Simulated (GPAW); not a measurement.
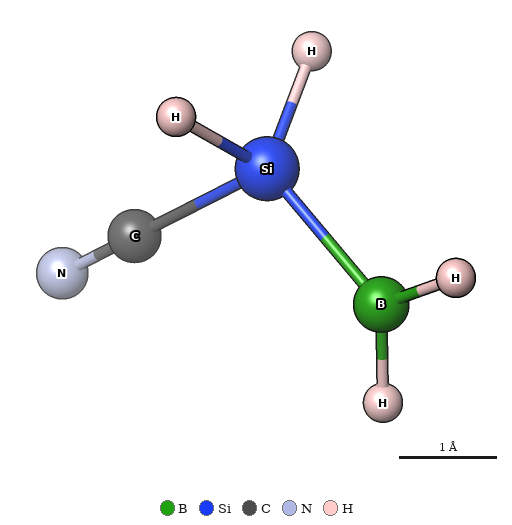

Figure 1. The structure (ball-and-stick view, seen at a tilt). Bond lengths as drawn: B–H 1.11 to 1.17 Å, B–Si 1.92 Å, C–N 1.14 Å, C–Si 1.95 Å and H–Si 1.44 to 1.51 Å.

Property calculation, with input and output: CH4BNSi

System: CH4BNSi.
Method: revTPSS/plane waves, RKS, dispersion D4, scalar-relativistic datasets (GPAW 26.7.0).

The atoms were displaced at random from an optimised geometry.

**The program's output**
```
__  _  _
 | _ |_)|_||  |
 |__||  | ||/\| - 26.7.0

units:  Angstrom and eV
cores:  1
OpenMP: False

Versions:
  Python: 3.12.14
  ASE:    3.29.0
  Numpy:  2.5.5
  Scipy:  1.18.1
  Libxc:  7.0.0

Input parameters:
  mode=PW(ecut=520.0),
  convergence={'eigenstates': 1e-06},
  eigensolver=DirectOptimization(converge_unocc=False),
  maxiter=100,
  symmetry=Symmetry(point_group=False, time_reversal=False),
  xc=XC(name='revTPSS')

Diagonalizing LCAO Hamiltonian
Converting LCAO to pw mode
         .------------------------------.
        /|                              |
       / |                              |
      /  |                              |
     /   |                              |
    /    |                              |
   /     |                              |
  /      |                              |
 *       |                              |
 |       |                              |
 |       |       H H    H               |
 |       |        B  Si                 |
 |       |                              |
 |       |        H    C                |
 |       |              N               |
 |       .------------------------------.
 |      /                              /
 |     /                              /
 |    /                              /
 |   /                              /
 |  /                              /
 | /                              /
 |/                              /
 *------------------------------*

Atoms  # Å, Bohr magnetons
|   | symbol |        x |        y |        z |    initial magnetic moments |
|---|--------|----------|----------|----------|-----------------------------|
| 0 |      B | 5.143844 | 7.197848 | 5.584742 | ( 0.0000,  0.0000,  0.0000) |
| 1 |     Si | 6.442817 | 6.207880 | 6.592183 | ( 0.0000,  0.0000,  0.0000) |
| 2 |      C | 7.586663 | 5.172630 | 5.402214 | ( 0.0000,  0.0000,  0.0000) |
| 3 |      N | 8.197735 | 4.500000 | 4.719304 | ( 0.0000,  0.0000,  0.0000) |
| 4 |      H | 4.945308 | 7.039828 | 4.500000 | ( 0.0000,  0.0000,  0.0000) |
| 5 |      H | 4.500000 | 7.966735 | 6.184632 | ( 0.0000,  0.0000,  0.0000) |
| 6 |      H | 6.092392 | 5.301904 | 7.658936 | ( 0.0000,  0.0000,  0.0000) |
| 7 |      H | 7.545763 | 7.014020 | 7.228409 | ( 0.0000,  0.0000,  0.0000) |

Unit cell  # Å
| periodic |         x |         y |         z |   lengths |    angles |
|----------|-----------|-----------|-----------|-----------|-----------|
|       no | 12.697735 |  0.000000 |  0.000000 | 12.697735 | 90.000000 |
|       no |  0.000000 | 12.466735 |  0.000000 | 12.466735 | 90.000000 |
|       no |  0.000000 |  0.000000 | 12.158936 | 12.158936 | 90.000000 |

Number of symmetries: 1
Symmetry operations  # r_c * U_cc + t_c -> r_c
|   | kind |            matrix            |
|---|------|------------------------------|
| 0 |  E   |  1, 0, 0,  0, 1, 0,  0, 0, 1 |

BZ-sampling:
  Number of BZ points: 1
  Number of IBZ points: 1

  Monkhorst-Pack size: [1, 1, 1]
  Monkhorst-Pack shift: [0, 0, 0]

K-points  # in reciprocal-cell coordinates
|   |                                coordinates |     weight |
|---|--------------------------------------------|------------|
| 0 | (  0.00000000,   0.00000000,   0.00000000) | 1.00000000 |

Plane wave coefficients: 25921
Cutoff: 520.0 eV

Spin-components: 1 (collinear spins)
Bands:           16
Projectors:      32
Spin-degeneracy: 2
Datatype:        float64

  Storage: CPU
  Wave functions: 6_635_776 bytes (6_635_776 per core)
  Projectors: 16_589_440 bytes (16_589_440 per core)

Parallelization:
  kpt:    1
  domain: 1
  band:   1

Density:
  Valence electrons: 20.0
  Components: 1
  Grid points: [70 70 64]
  Charge: 0.0  # |e|

Potential:
  Grid points: [70 70 64]

species:
  B:
    name:    Boron
    Z:       5.0
    valence: 3
    core:    2
    charge:  0.0  # [|e|]
    file:    B.PBE.gz
    compensation charges:
      type: gauss
      rc: 0.20  # [Å]
      lmax: 2
    cutoffs:
      filter: 1.14  # [Å]
      core: 1.38  # [Å]
    projectors
    | kind |    occ | energy [eV] | rcut [Å] |
    |------|--------|-------------|----------|
    |   2s |  2.000 |      -9.443 |    0.635 |
    |   2p |  1.000 |      -3.606 |    0.635 |
    |    s |        |      17.768 |    0.635 |
    |    p |        |      23.605 |    0.635 |
    |    d |        |       0.000 |    0.635 |

    Using partial waves for B as LCAO basis

  Si:
    name:    Silicon
    Z:       14.0
    valence: 4
    core:    10
    charge:  0.0  # [|e|]
    file:    Si.PBE.gz
    compensation charges:
      type: gauss
      rc: 0.33  # [Å]
      lmax: 2
    cutoffs:
      filter: 1.86  # [Å]
      core: 2.06  # [Å]
    projectors
    | kind |    occ | energy [eV] | rcut [Å] |
    |------|--------|-------------|----------|
    |   3s |  2.000 |     -10.812 |    1.058 |
    |   3p |  2.000 |      -4.081 |    1.058 |
    |    s |        |      16.399 |    1.058 |
    |    p |        |      23.130 |    1.058 |
    |    d |        |       0.000 |    1.058 |

    Using partial waves for Si as LCAO basis

  C:
    name:    Carbon
    Z:       6.0
    valence: 4
    core:    2
    charge:  0.0  # [|e|]
    file:    C.PBE.gz
    compensation charges:
      type: gauss
      rc: 0.20  # [Å]
      lmax: 2
    cutoffs:
      filter: 1.14  # [Å]
      core: 1.14  # [Å]
    projectors
    | kind |    occ | energy [eV] | rcut [Å] |
    |------|--------|-------------|----------|
    |   2s |  2.000 |     -13.751 |    0.635 |
    |   2p |  2.000 |      -5.284 |    0.635 |
    |    s |        |      13.461 |    0.635 |
    |    p |        |      21.927 |    0.635 |
    |    d |        |       0.000 |    0.635 |

    Using partial waves for C as LCAO basis

  N:
    name:    Nitrogen
    Z:       7.0
    valence: 5
    core:    2
    charge:  0.0  # [|e|]
    file:    N.PBE.gz
    compensation charges:
      type: gauss
      rc: 0.18  # [Å]
      lmax: 2
    cutoffs:
      filter: 1.11  # [Å]
      core: 0.96  # [Å]
    projectors
    | kind |    occ | energy [eV] | rcut [Å] |
    |------|--------|-------------|----------|
    |   2s |  2.000 |     -18.583 |    0.603 |
    |   2p |  3.000 |      -7.089 |    0.529 |
    |    s |        |       8.629 |    0.603 |
    |    p |        |      20.123 |    0.529 |
    |    d |        |       0.000 |    0.577 |

    Using partial waves for N as LCAO basis

  H:
    name:    Hydrogen
    Z:       1.0
    valence: 1
    core:    0
    charge:  0.0  # [|e|]
    file:    H.PBE.gz
    compensation charges:
      type: gauss
      rc: 0.15  # [Å]
      lmax: 2
    cutoffs:
      filter: 0.85  # [Å]
      core: 0.53  # [Å]
    projectors
    | kind |    occ | energy [eV] | rcut [Å] |
    |------|--------|-------------|----------|
    |   1s |  1.000 |      -6.494 |    0.476 |
    |    s |        |      20.717 |    0.476 |
    |    p |        |       0.000 |    0.476 |

    Using partial waves for H as LCAO basis

Reference energy: -11115.144086  # eV

eigensolver:
  DirOptPWFD
  Converge bands: occupied

density mixing:
  MSR1-Mixer
  Pratt-step length: 0.05
  Maximum mixing coefficient: 0.75
  Old densities: 10
  SVD Regularization: 0.005
  Good broyden scale: 1.0
  Trust region scale: 1.0
  Backstep threshold: 4.0
  History deletion threshold: 6.0
  Fourier metric: weight=20.0, sigma=0.015

occupation numbers:
  # Zero width

poisson solver:
  ecut: 4160.0  # eV

xc functional:
  name: revTPSS with 2 nearest neighbor stencil

Initialization done in: 21.829 s

convergence criteria:
- Maximum integral of absolute [eigenst]ate change: 1e-06 eV^2 / valence electron
- Maximum [total energy] change in last 3 cyles: 0.0005 eV / valence electron
- Maximum integral of absolute [dens]ity change: 0.0001 electrons / valence electron
maximum number of iterations: 100

SCF iterations
|iter     |     time |      energy | eigst |  dens |
|---------|----------|-------------|-------|-------|
|iter:   1| 00:00:57 |  -29.961925 | +0.79 |       |
|iter:   2| 00:01:29 |  -34.327601 | +0.59 | -0.72 |
|iter:   3| 00:02:03 |  -45.236794 | -0.81 | -0.77 |
|iter:   4| 00:02:35 |  -45.767259 | -1.38 | -0.93 |
|iter:   5| 00:03:08 |  -45.948754 | -2.12 | -1.58 |
|iter:   6| 00:03:40 |  -45.988986 | -2.43 | -1.86 |
|iter:   7| 00:04:13 |  -45.999610 | -3.09 | -2.42 |
|iter:   8| 00:04:44 |  -46.002295 | -3.69 | -2.34 |
|iter:   9| 00:05:16 |  -46.003484c| -4.22 | -2.32 |
|iter:  10| 00:05:48 |  -46.003838c| -4.31 | -2.82 |
|iter:  11| 00:06:21 |  -46.003961c| -5.02 | -2.72 |
|iter:  12| 00:06:54 |  -46.004007c| -5.45 | -2.66 |
|iter:  13| 00:07:25 |  -46.004037c| -5.74 | -2.69 |
|iter:  14| 00:07:56 |  -46.004042c| -5.39 | -2.67 |
|iter:  15| 00:08:29 |  -46.004051c| -6.27c| -2.89 |
|iter:  16| 00:09:01 |  -46.004056c| -6.49c| -3.03 |
|iter:  17| 00:09:32 |  -46.004056c| -6.55c| -3.48 |
|iter:  18| 00:10:05 |  -46.004058c| -7.14c| -4.27c|

Converged in 18 steps
SCF loop duration: 584.054 s (32.447 s/step)
Energy contributions relative to reference atoms: (reference = -11115.144086)

Energy contributions:
  Kinetic:          45.323246
  Coulomb:         -46.798176
  Zero:             -0.094334
  External:          0.000000
  Xc:              -44.434795
  Entropy:           0.000000
  Spinorbit:         0.000000
  ----------------------------
  Free energy:     -46.004058
  Extrapolated:    -46.004058

dipole moment: (-0.659146, 0.545682, 0.428610)  # |e|*Ang

Fermi level: -5.661
Eigenvalues  # (at kpt = [0.000, 0.000, 0.000])
| band index |      eig [eV] | occ [0-2] |
|------------|---------------|-----------|
|          0 |       -22.640 |     2.000 |
|        ... |               |           |
|          2 |       -13.132 |     2.000 |
|          3 |       -10.942 |     2.000 |
|          4 |        -9.641 |     2.000 |
|          5 |        -9.327 |     2.000 |
|          6 |        -8.755 |     2.000 |
|          7 |        -8.110 |     2.000 |
|          8 |        -7.896 |     2.000 |
|          9 |        -7.810 |     2.000 |
|         10 |        -3.447 |     0.000 |
|         11 |         0.993 |     0.000 |
|         12 |         1.342 |     0.000 |
|         13 |         2.252 |     0.000 |
|         14 |         4.196 |     0.000 |
|         15 |         5.827 |     0.000 |

Gap: 4.363 eV
Transition (v -> c):
  (s=0, k=0, n=9, [0.00, 0.00, 0.00]) -> (s=0, k=0, n=10, [0.00, 0.00, 0.00])
No difference between direct/indirect transitions
vacuum-level: 0.317  # V
Energy: -46.15036 eV

Forces  # eV/Ang
|        x |        y |        z |
|----------|----------|----------|
| -0.60066 |  0.54700 |  1.42657 |  # B    0
|  3.24884 | -0.87734 | -0.37038 |  # Si   1
| -2.80615 |  2.25774 |  2.74188 |  # C    2
|  1.92815 | -1.96420 | -2.08687 |  # N    3
| -0.30338 | -0.22754 | -2.16263 |  # H    4
| -0.38617 |  0.53440 |  0.20256 |  # H    5
| -0.61290 | -0.53465 |  0.40968 |  # H    6
| -0.48430 |  0.26290 | -0.13979 |  # H    7

Force computation time: 6.499  # s
Forces (eV/Ang)
B    -0.5906    0.5388    1.4273
Si    3.2491   -0.8799   -0.3771
C    -2.8124    2.2631    2.7436
N     1.9184   -1.9549   -2.0795
H    -0.3002   -0.2296   -2.1605
H    -0.3839    0.5324    0.2030
H    -0.6120   -0.5335    0.4062
H    -0.4850    0.2618   -0.1421
Dipole                  4.597 D
```

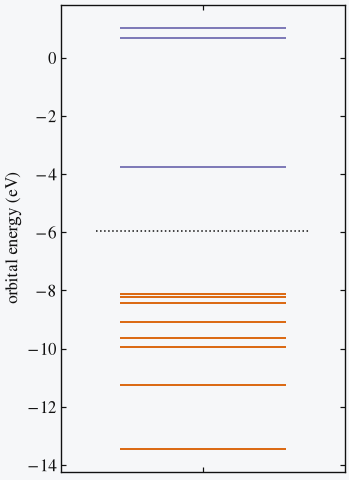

Figure 2. Orbital energies near the frontier; the dotted line parts filled from empty levels, and levels within 0.02 eV of each other stand side by side. Highest filled −8.13 eV, lowest empty −3.76 eV, 4.37 eV apart.

This output came from the following input.

**Input (run.py)**
```python
import numpy as np
from ase.calculators.mixing import SumCalculator
from ase.io import read
from ase.units import Debye
from dftd4.ase import DFTD4
from gpaw import GPAW, PW

atoms = read("gs.xyz")
atoms.center(vacuum=4.5)

calc = GPAW(mode=PW(520),
            xc="revTPSS",
            eigensolver="etdm-fdpw",
            convergence={"eigenstates": 1e-06},
            maxiter=100,
            symmetry="off",
            txt="-")
atoms.calc = SumCalculator([DFTD4(method="revTPSS"), calc])

energy = atoms.get_potential_energy()
print(f"Energy: {energy:.5f} eV")
forces = atoms.get_forces()
print("Forces (eV/Ang)")
for symbol, f in zip(atoms.symbols, forces):
    print(f'{symbol:2} {f[0]:9.4f} {f[1]:9.4f} {f[2]:9.4f}')
dipole = calc.get_dipole_moment(atoms) / Debye
print(f"Dipole                  {np.linalg.norm(dipole):.3f} D")
```

**File gs.xyz**
```
8

B     -1.161865     0.909695    -0.393219
Si     0.137108    -0.080273     0.614222
C      1.280954    -1.115523    -0.575747
N      1.892026    -1.788153    -1.258657
H     -1.360401     0.751675    -1.477961
H     -1.805709     1.678582     0.206671
H     -0.213317    -0.986249     1.680975
H      1.240054     0.725867     1.250448
```

Run as:
```bash
python run.py
```

**Summary**

```tsv
quantity	value
outcome	converged
energy relative to the program's reference atoms	−46.1504 eV
dispersion energy	−0.005377 hartree
largest force	4.534 eV/Å
HOMO	−8.13 eV
LUMO	−3.76 eV
dipole moment	4.60 D
hardware	1 thread of AMD EPYC (Zen 3), 189 GiB of memory available, shared host
wall time	10 min
peak memory	0.88 GiB
```
